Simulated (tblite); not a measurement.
**C₃H₄F₂O: geometry relaxation (part 3 of 3)**

Continued. System: C₃H₄F₂O. Method: GFN2-xTB geometry optimisation, gas phase (tblite 0.8.0). 

Geometry of the input (Å):
```
C  -1.0863  -0.0265  0.3269
C  0.1056  -0.2697  -0.5549
F  0.3176  -1.6412  -0.5804
C  1.3052  0.3959  0.0462
O  2.2774  -0.2868  0.3803
F  1.2791  1.7462  0.2333
H  -2.0306  0.1438  -0.2391
H  -0.8593  0.8108  1.0294
H  -1.2428  -0.9712  0.9163
H  -0.0571  0.1034  -1.5807
```

Trajectory as extended XYZ, continued
```
10
Properties=species:S:1:pos:R:3:forces:R:3 step=48 energy=-598.22337
C    -1.0926   -0.0436    0.3681   -0.0100   0.0080   0.0060
C     0.0913   -0.2079   -0.5828   -0.0040   0.0000   0.0110
F     0.2149   -1.5205   -0.9612   -0.0050   0.0030   0.0060
C     1.3608    0.2257    0.1086    0.0180  -0.0010  -0.0160
O     2.2464   -0.3980    0.5590    0.0060  -0.0020  -0.0080
F     1.3654    1.5902    0.1998   -0.0010   0.0020   0.0110
H    -2.0085   -0.3420   -0.1349    0.0060  -0.0050  -0.0080
H    -1.1730    0.9942    0.6787   -0.0100   0.0040  -0.0050
H    -0.9508   -0.6738    1.2434    0.0010  -0.0020  -0.0070
H    -0.0450    0.3804   -1.5013    0.0000  -0.0070   0.0110
10
Properties=species:S:1:pos:R:3:forces:R:3 step=49 energy=-598.22341
C    -1.0927   -0.0430    0.3681   -0.0120   0.0000   0.0050
C     0.0915   -0.2085   -0.5821   -0.0070   0.0000   0.0080
F     0.2147   -1.5209   -0.9604   -0.0050  -0.0070   0.0080
C     1.3609    0.2256    0.1085    0.0260  -0.0010  -0.0130
O     2.2482   -0.3971    0.5573    0.0010   0.0030  -0.0090
F     1.3632    1.5901    0.2006    0.0040   0.0030   0.0140
H    -2.0084   -0.3405   -0.1360    0.0060  -0.0010  -0.0050
H    -1.1719    0.9946    0.6796   -0.0110   0.0010  -0.0070
H    -0.9520   -0.6746    1.2426   -0.0010   0.0000  -0.0040
H    -0.0445    0.3789   -1.5007   -0.0010   0.0020   0.0020
10
Properties=species:S:1:pos:R:3:forces:R:3 step=50 energy=-598.22346
C    -1.0929   -0.0424    0.3681   -0.0090  -0.0070   0.0030
C     0.0916   -0.2091   -0.5814   -0.0050   0.0010   0.0040
F     0.2144   -1.5214   -0.9594   -0.0050  -0.0140   0.0110
C     1.3612    0.2255    0.1082    0.0230  -0.0010  -0.0050
O     2.2500   -0.3962    0.5553    0.0000   0.0050  -0.0120
F     1.3608    1.5900    0.2021    0.0090   0.0030   0.0140
H    -2.0084   -0.3391   -0.1370    0.0060   0.0020  -0.0030
H    -1.1709    0.9952    0.6802   -0.0130  -0.0020  -0.0070
H    -0.9529   -0.6752    1.2417   -0.0040   0.0020   0.0010
H    -0.0440    0.3775   -1.5002   -0.0020   0.0100  -0.0060
10
Properties=species:S:1:pos:R:3:forces:R:3 step=51 energy=-598.22351
C    -1.0932   -0.0417    0.3680   -0.0010  -0.0110  -0.0010
C     0.0916   -0.2096   -0.5808    0.0010   0.0020  -0.0030
F     0.2140   -1.5222   -0.9583   -0.0060  -0.0140   0.0130
C     1.3618    0.2254    0.1076    0.0110   0.0010   0.0040
O     2.2519   -0.3957    0.5529    0.0040   0.0050  -0.0140
F     1.3585    1.5897    0.2048    0.0130   0.0010   0.0120
H    -2.0082   -0.3384   -0.1380    0.0040   0.0050   0.0000
H    -1.1704    0.9960    0.6801   -0.0150  -0.0060  -0.0070
H    -0.9533   -0.6751    1.2410   -0.0080   0.0030   0.0080
H    -0.0437    0.3762   -1.5000   -0.0030   0.0140  -0.0120
10
Properties=species:S:1:pos:R:3:forces:R:3 step=52 energy=-598.22358
C    -1.0935   -0.0409    0.3678    0.0090  -0.0130  -0.0040
C     0.0916   -0.2100   -0.5804    0.0070   0.0030  -0.0090
F     0.2134   -1.5230   -0.9568   -0.0050  -0.0090   0.0140
C     1.3625    0.2253    0.1069   -0.0080   0.0040   0.0130
O     2.2537   -0.3956    0.5500    0.0110   0.0030  -0.0160
F     1.3564    1.5894    0.2088    0.0160  -0.0020   0.0080
H    -2.0078   -0.3386   -0.1387    0.0010   0.0080   0.0030
H    -1.1706    0.9971    0.6792   -0.0170  -0.0100  -0.0080
H    -0.9530   -0.6741    1.2408   -0.0120   0.0030   0.0150
H    -0.0438    0.3751   -1.5001   -0.0010   0.0140  -0.0140
10
Properties=species:S:1:pos:R:3:forces:R:3 step=53 energy=-598.22368
C    -1.0937   -0.0399    0.3675    0.0170  -0.0120  -0.0070
C     0.0916   -0.2101   -0.5802    0.0120   0.0030  -0.0130
F     0.2125   -1.5241   -0.9547   -0.0030   0.0010   0.0130
C     1.3635    0.2250    0.1061   -0.0290   0.0060   0.0190
O     2.2561   -0.3960    0.5458    0.0200   0.0000  -0.0180
F     1.3542    1.5887    0.2150    0.0170  -0.0050   0.0020
H    -2.0069   -0.3396   -0.1396   -0.0040   0.0080   0.0060
H    -1.1719    0.9985    0.6773   -0.0160  -0.0140  -0.0090
H    -0.9522   -0.6720    1.2410   -0.0170   0.0030   0.0200
H    -0.0443    0.3740   -1.5006    0.0030   0.0100  -0.0110
10
Properties=species:S:1:pos:R:3:forces:R:3 step=54 energy=-598.22381
C    -1.0937   -0.0389    0.3670    0.0190  -0.0070  -0.0080
C     0.0919   -0.2101   -0.5801    0.0130   0.0020  -0.0130
F     0.2112   -1.5253   -0.9517    0.0010   0.0140   0.0070
C     1.3645    0.2248    0.1055   -0.0420   0.0070   0.0190
O     2.2595   -0.3966    0.5397    0.0250  -0.0030  -0.0180
F     1.3520    1.5877    0.2231    0.0160  -0.0070  -0.0030
H    -2.0057   -0.3410   -0.1407   -0.0090   0.0060   0.0090
H    -1.1745    1.0002    0.6744   -0.0120  -0.0180  -0.0100
H    -0.9514   -0.6690    1.2417   -0.0210   0.0040   0.0200
H    -0.0449    0.3729   -1.5015    0.0100   0.0020  -0.0040
10
Properties=species:S:1:pos:R:3:forces:R:3 step=55 energy=-598.22395
C    -1.0936   -0.0379    0.3665    0.0100  -0.0010  -0.0050
C     0.0923   -0.2101   -0.5799    0.0070   0.0000  -0.0060
F     0.2097   -1.5266   -0.9481    0.0090   0.0220  -0.0010
C     1.3655    0.2245    0.1053   -0.0360   0.0060   0.0130
O     2.2640   -0.3968    0.5324    0.0190  -0.0050  -0.0180
F     1.3498    1.5865    0.2315    0.0110  -0.0060  -0.0060
H    -2.0044   -0.3420   -0.1422   -0.0130   0.0000   0.0120
H    -1.1776    1.0016    0.6715   -0.0040  -0.0180  -0.0080
H    -0.9515   -0.6662    1.2428   -0.0220   0.0080   0.0140
H    -0.0451    0.3717   -1.5024    0.0180  -0.0070   0.0050
10
Properties=species:S:1:pos:R:3:forces:R:3 step=56 energy=-598.22406
C    -1.0936   -0.0374    0.3662   -0.0070   0.0030  -0.0010
C     0.0928   -0.2103   -0.5794   -0.0010  -0.0010   0.0050
F     0.2086   -1.5275   -0.9453    0.0170   0.0200  -0.0080
C     1.3659    0.2242    0.1055   -0.0130   0.0020   0.0030
O     2.2683   -0.3963    0.5260    0.0060  -0.0050  -0.0170
F     1.3480    1.5855    0.2373    0.0050  -0.0010  -0.0050
H    -2.0038   -0.3418   -0.1435   -0.0130  -0.0060   0.0140
H    -1.1799    1.0023    0.6695    0.0040  -0.0140  -0.0050
H    -0.9529   -0.6646    1.2438   -0.0190   0.0130   0.0040
H    -0.0445    0.3706   -1.5027    0.0220  -0.0100   0.0110
10
Properties=species:S:1:pos:R:3:forces:R:3 step=57 energy=-598.22415
C    -1.0937   -0.0372    0.3660   -0.0200   0.0020   0.0010
C     0.0931   -0.2108   -0.5787   -0.0080  -0.0010   0.0130
F     0.2080   -1.5280   -0.9437    0.0210   0.0120  -0.0120
C     1.3661    0.2239    0.1059    0.0110   0.0000  -0.0040
O     2.2719   -0.3953    0.5211   -0.0070  -0.0060  -0.0150
F     1.3465    1.5848    0.2407    0.0000   0.0040  -0.0020
H    -2.0039   -0.3410   -0.1442   -0.0090  -0.0100   0.0140
H    -1.1810    1.0026    0.6683    0.0090  -0.0090  -0.0010
H    -0.9549   -0.6640    1.2445   -0.0160   0.0170  -0.0050
H    -0.0432    0.3696   -1.5024    0.0200  -0.0090   0.0110
10
Properties=species:S:1:pos:R:3:forces:R:3 step=58 energy=-598.22425
C    -1.0943   -0.0370    0.3658   -0.0310   0.0000   0.0030
C     0.0933   -0.2114   -0.5776   -0.0110   0.0000   0.0190
F     0.2078   -1.5283   -0.9426    0.0230   0.0010  -0.0120
C     1.3664    0.2236    0.1062    0.0330  -0.0020  -0.0090
O     2.2759   -0.3944    0.5156   -0.0190  -0.0060  -0.0140
F     1.3448    1.5840    0.2444   -0.0040   0.0080   0.0010
H    -2.0045   -0.3407   -0.1447   -0.0050  -0.0120   0.0120
H    -1.1821    1.0030    0.6667    0.0120  -0.0030   0.0020
H    -0.9571   -0.6627    1.2455   -0.0130   0.0200  -0.0120
H    -0.0412    0.3686   -1.5018    0.0140  -0.0040   0.0080
10
Properties=species:S:1:pos:R:3:forces:R:3 step=59 energy=-598.22441
C    -1.0955   -0.0365    0.3654   -0.0340  -0.0040   0.0050
C     0.0934   -0.2120   -0.5761   -0.0110   0.0020   0.0210
F     0.2077   -1.5284   -0.9418    0.0240  -0.0120  -0.0090
C     1.3671    0.2228    0.1064    0.0500  -0.0040  -0.0100
O     2.2813   -0.3941    0.5072   -0.0300  -0.0050  -0.0120
F     1.3426    1.5825    0.2509   -0.0070   0.0090   0.0030
H    -2.0054   -0.3424   -0.1446    0.0020  -0.0120   0.0100
H    -1.1846    1.0042    0.6630    0.0120   0.0030   0.0040
H    -0.9595   -0.6591    1.2477   -0.0090   0.0190  -0.0160
H    -0.0382    0.3677   -1.5007    0.0040   0.0040   0.0040
10
Properties=species:S:1:pos:R:3:forces:R:3 step=60 energy=-598.22458
C    -1.0973   -0.0356    0.3648   -0.0260  -0.0050   0.0050
C     0.0933   -0.2123   -0.5743   -0.0060   0.0030   0.0160
F     0.2078   -1.5282   -0.9415    0.0200  -0.0190  -0.0030
C     1.3684    0.2217    0.1064    0.0490  -0.0050  -0.0060
O     2.2871   -0.3953    0.4966   -0.0320  -0.0020  -0.0090
F     1.3407    1.5803    0.2607   -0.0080   0.0050   0.0040
H    -2.0061   -0.3477   -0.1437    0.0080  -0.0070   0.0070
H    -1.1892    1.0063    0.6565    0.0080   0.0080   0.0020
H    -0.9608   -0.6519    1.2512   -0.0060   0.0120  -0.0150
H    -0.0350    0.3674   -1.4993   -0.0080   0.0110  -0.0010
10
Properties=species:S:1:pos:R:3:forces:R:3 step=61 energy=-598.22470
C    -1.0988   -0.0348    0.3643   -0.0090  -0.0040   0.0040
C     0.0930   -0.2117   -0.5734    0.0010   0.0020   0.0060
F     0.2081   -1.5275   -0.9421    0.0150  -0.0130   0.0030
C     1.3697    0.2207    0.1061    0.0200  -0.0010  -0.0030
O     2.2898   -0.3980    0.4896   -0.0140  -0.0050  -0.0030
F     1.3406    1.5784    0.2688   -0.0060  -0.0010   0.0010
H    -2.0059   -0.3546   -0.1422    0.0090   0.0000   0.0040
H    -1.1941    1.0085    0.6503    0.0030   0.0070  -0.0030
H    -0.9598   -0.6445    1.2546   -0.0050   0.0020  -0.0080
H    -0.0336    0.3683   -1.4985   -0.0130   0.0120  -0.0010
10
Properties=species:S:1:pos:R:3:forces:R:3 step=62 energy=-598.22474
C    -1.0991   -0.0343    0.3640    0.0020   0.0000   0.0020
C     0.0930   -0.2113   -0.5735    0.0020   0.0000   0.0000
F     0.2085   -1.5274   -0.9420    0.0110  -0.0030   0.0040
C     1.3702    0.2204    0.1058    0.0020  -0.0010   0.0000
O     2.2901   -0.3998    0.4871   -0.0050  -0.0020  -0.0020
F     1.3404    1.5776    0.2728   -0.0020  -0.0060  -0.0010
H    -2.0054   -0.3579   -0.1414    0.0040   0.0020   0.0020
H    -1.1961    1.0095    0.6475    0.0000   0.0060  -0.0060
H    -0.9586   -0.6409    1.2558   -0.0040  -0.0040   0.0000
H    -0.0340    0.3687   -1.4987   -0.0110   0.0080   0.0030
10
Properties=species:S:1:pos:R:3:forces:R:3 step=63 energy=-598.22475
C    -1.0991   -0.0342    0.3640    0.0060   0.0010   0.0010
C     0.0929   -0.2109   -0.5737    0.0020  -0.0010  -0.0020
F     0.2087   -1.5270   -0.9424    0.0090   0.0010   0.0030
C     1.3703    0.2203    0.1057   -0.0100   0.0010  -0.0020
O     2.2892   -0.4007    0.4877    0.0070  -0.0070   0.0010
F     1.3413    1.5773    0.2730   -0.0020  -0.0010  -0.0020
H    -2.0048   -0.3594   -0.1410    0.0010   0.0030   0.0010
H    -1.1971    1.0098    0.6467    0.0000   0.0040  -0.0070
H    -0.9577   -0.6399    1.2562   -0.0040  -0.0050   0.0020
H    -0.0348    0.3695   -1.4987   -0.0080   0.0050   0.0040
10
Properties=species:S:1:pos:R:3:forces:R:3 step=64 energy=-598.22476
C    -1.0989   -0.0340    0.3639    0.0070   0.0020   0.0000
C     0.0930   -0.2108   -0.5739    0.0000  -0.0020  -0.0020
F     0.2091   -1.5273   -0.9418    0.0070   0.0050   0.0010
C     1.3703    0.2202    0.1055   -0.0060  -0.0030   0.0010
O     2.2894   -0.4013    0.4866    0.0010   0.0020  -0.0020
F     1.3405    1.5770    0.2748    0.0010  -0.0040  -0.0020
H    -2.0045   -0.3598   -0.1408   -0.0030   0.0020  -0.0010
H    -1.1973    1.0103    0.6457    0.0000   0.0020  -0.0060
H    -0.9575   -0.6391    1.2564   -0.0030  -0.0050   0.0050
H    -0.0354    0.3694   -1.4990   -0.0050   0.0010   0.0060
```

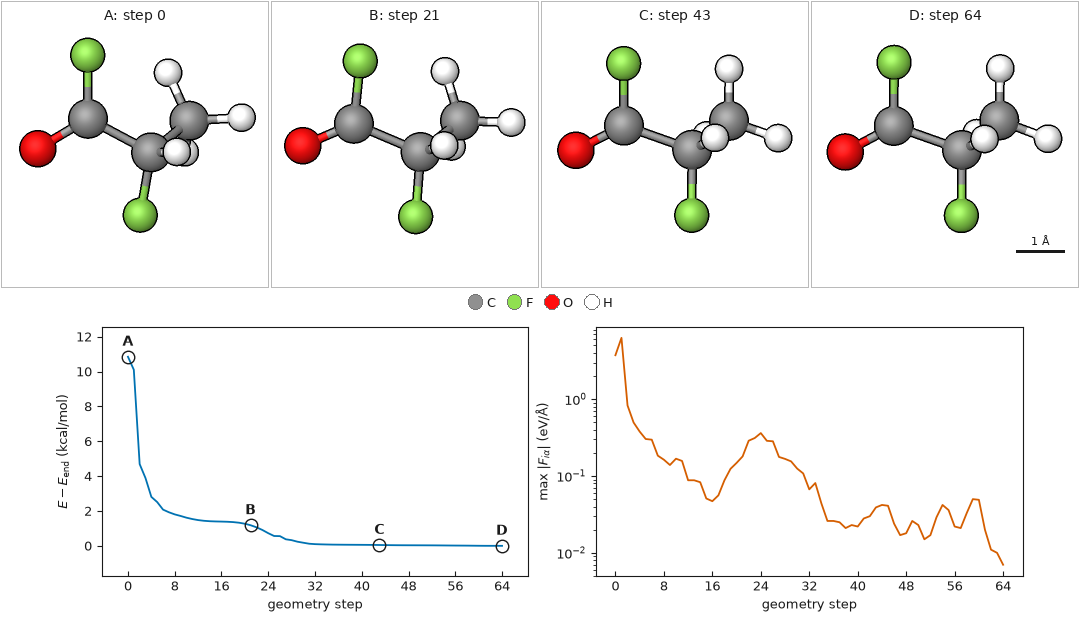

Fig. 1: Frames of the relaxation (ball-and-stick view, seen at a tilt) above the curves, on which the letters mark them (steps are counted from 0).

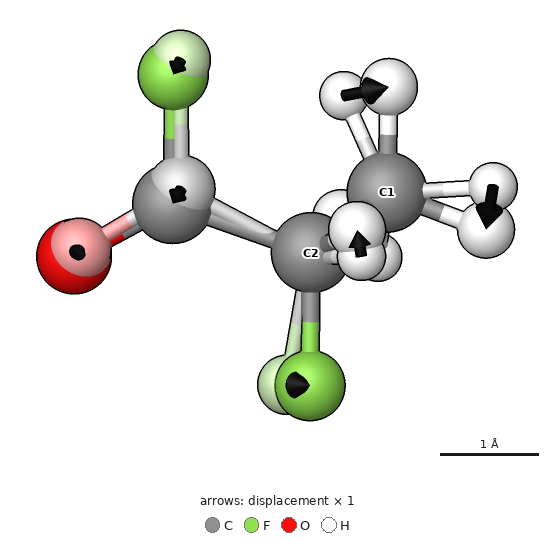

Fig. 2: Start (faint) and end (solid) with the displacements as black arrows, at true length (ball-and-stick view, seen at a tilt). The two geometries are laid on each other by the best rigid fit. Over 64 geometry steps the energy falls by 10.8 kcal/mol. Largest force component: 3.7 eV/Å at the start, 0.007 eV/Å at the end. The largest moves after the best rigid fit, 0.55 Å, are those of H8 and H9. Largest moves by element: H 0.55 Å, F 0.39 Å, C 0.20 Å, O 0.16 Å. Distances before and after: C4–O5 1.234 → 1.173 Å, C1–H8 1.116 → 1.086 Å, C1–H7 1.114 → 1.087 Å, C1–C2 1.502 → 1.527 Å. Among the angles that change: C2–C4–O5 119.6° → 131.1°, C2–C4–F6 118.7° → 108.7°, C2–C1–H7 113.5° → 109.3°. (Atoms are counted from 1 in the order of the input.)

Key numbers

```json
{"quantity": "outcome", "value": "converged"}
{"quantity": "total energy", "value": "−598.2248 eV"}
{"quantity": "peak memory", "value": "0.18 GiB"}
```

The GFN2-xTB geometry optimisation behind this (10 atoms in its input) took 0.24 s of wall time on one thread of Arm Neoverse V1. The host was shared with other jobs.
